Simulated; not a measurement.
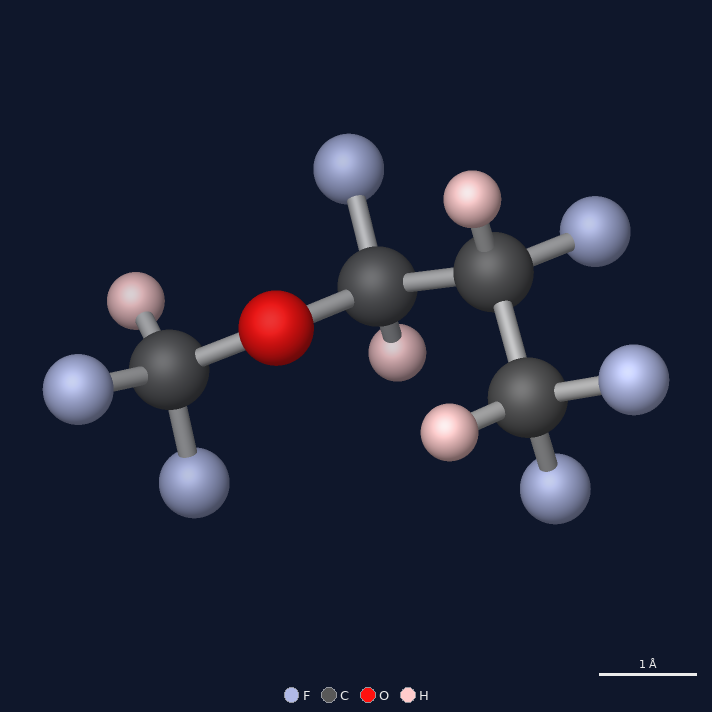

Starting geometry of the run.

The calculation was set up as follows.

```yaml
crystal:
  periodic: [false, false, false]
  atoms:
    - {symbol: F, position_ang: [-0.508247, -0.735460, -2.527670]}
    - {symbol: C, position_ang: [-0.511637, 0.556099, -2.138857]}
    - {symbol: F, position_ang: [-1.667016, 1.099738, -2.511236]}
    - {symbol: O, position_ang: [-0.468642, 0.635238, -0.767662]}
    - {symbol: C, position_ang: [0.736573, 0.270860, -0.186927]}
    - {symbol: F, position_ang: [1.666741, 1.251314, -0.401540]}
    - {symbol: C, position_ang: [0.490091, 0.144986, 1.303711]}
    - {symbol: F, position_ang: [1.663315, -0.218192, 1.899989]}
    - {symbol: C, position_ang: [-0.580577, -0.884918, 1.617768]}
    - {symbol: F, position_ang: [-0.205537, -2.097480, 1.147894]}
    - {symbol: F, position_ang: [-0.724233, -0.983407, 2.955406]}
    - {symbol: H, position_ang: [0.323402, 1.069932, -2.623474]}
    - {symbol: H, position_ang: [1.134214, -0.657414, -0.608183]}
    - {symbol: H, position_ang: [0.173398, 1.117130, 1.696275]}
    - {symbol: H, position_ang: [-1.543545, -0.619127, 1.173805]}
basis:
  gaussian: {orbitals: def2-SVP}
hamiltonian: {xc: {name: BLYP}, dispersion: d3bj}
md: {timestep: 2 fs, n_steps: 30, ensemble: nve, temperature: 700, initial_velocities: maxwell_boltzmann, seed: 614}
```

Command:

```sh
dft run in.yaml --threads 4 --pin off --events-out ev --progress --plain --max-ram 66560MiB --backend cuda --devices 0, --max-vram 37GiB
```

Result (its end):

```
mean field -22539.72213157 eV, -828.3195103630 hartree, gradient 2.0e-5 eV, S^2 0.000000; 1 other end points of the search recorded, 0 dependent functions left out
the calculation of the forces begins
reference -22539.72242115 eV, -828.3195210046 hartree; 45, 45 occupied and 129, 129 virtual orbitals, 1895 factors
md step    30: t =    60.00 fs  T =   456.2 K  F+E_penalty+E_count = -22540.32530595 eV  E_kin = 0.766637 eV  conserved = -22539.55866936 eV  (32 SCF iters, 5 dispersion substeps)
Total energy: -22540.32559552 eV, -828.3416872540 hartree
Atom 0 at    -0.688865    -0.781966    -2.494870 Å, force     0.512245    -1.397268    -0.404715 eV/Å
Atom 1 at    -0.592518     0.513922    -2.221960 Å, force     1.600137     0.476940     1.059532 eV/Å
Atom 2 at    -1.762439     1.036780    -2.534698 Å, force    -0.822683     1.035914     0.242143 eV/Å
Atom 3 at    -0.373213     0.657761    -0.793245 Å, force     0.284942     0.124224    -0.379181 eV/Å
Atom 4 at     0.883562     0.298792    -0.221706 Å, force     0.651395     0.063331    -0.046108 eV/Å
Atom 5 at     1.843794     1.338007    -0.321194 Å, force    -0.648744    -0.248713    -0.331720 eV/Å
Atom 6 at     0.610396     0.160078     1.304640 Å, force    -1.642985     1.347377     0.434347 eV/Å
Atom 7 at     1.722714    -0.089163     2.073382 Å, force     0.069598    -0.483342    -0.491411 eV/Å
Atom 8 at    -0.572126    -0.853502     1.586065 Å, force    -0.256271    -0.952965    -0.893286 eV/Å
Atom 9 at    -0.311814    -2.141191     1.092456 Å, force     0.572411     0.635281    -0.644829 eV/Å
Atom 10 at    -0.797400    -1.098151     2.888209 Å, force     0.043744     0.930929     0.961205 eV/Å
Atom 11 at     0.248389     1.025505    -2.783829 Å, force    -0.412432    -0.425076     0.174972 eV/Å
Atom 12 at     1.392165    -0.588005    -0.709456 Å, force    -0.674581     0.311795     0.302630 eV/Å
Atom 13 at     0.264451     1.250481     1.593605 Å, force     0.114761    -1.643591    -0.347326 eV/Å
Atom 14 at    -1.525891    -0.535565     1.068493 Å, force     0.608464     0.225165     0.363746 eV/Å
Dipole moment:    -0.035485     0.254116    -0.409323 e Å
```

Self-consistency was reached.

The run behind this (15 atoms in its input) needed 42 s (wall time) on one NVIDIA H100 GPU, with 4 threads of AMD EPYC 7R13. The host and GPU were shared, so the time is rough. The program was a development build.
